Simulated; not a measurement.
# Layer-resolved density of states of 1T-HgF₂ bilayer

The density of states of 1T-HgF₂ bilayer, projected onto the atoms of each layer (PBEsol-D3(BJ), 18 × 18 k-points in the plane). Symbols along the top name the layers, the dashed line is the valence edge. The brightest or darkest 1 % of values share one colour.

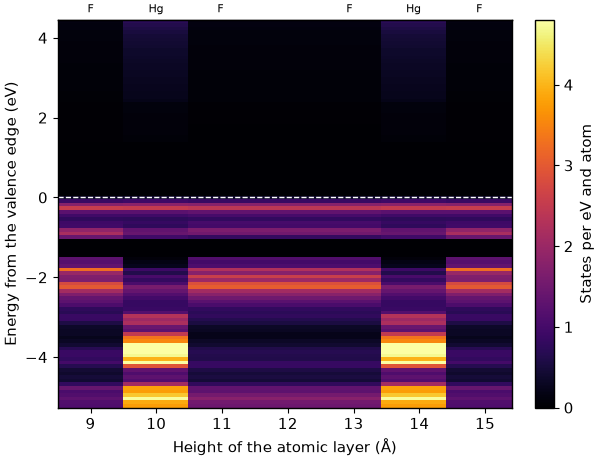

On this mesh of k-points the gap is 1.33 eV, and no layer has states in it. In the top 1 eV of the valence band the F layers at 9.0 and 14.9 Å have the most states per atom (1.31 per eV), in the lowest 1 eV of the conduction band the Hg layers at 10.0 and 13.9 Å (0.08). Only some of the empty bands were computed, so the map stops below the last of them and may lack states near its top. Spin–orbit coupling is left out. Whether such a sheet can be made isn't tested here.

The run (SCF, bands and DOS, PBEsol-D3(BJ), HgF2, 6 atoms, k-mesh 18×18×1, cutoff 420 eV) took 18 s on 4 threads of Intel Xeon Platinum 8488C (Sapphire Rapids), shared host.
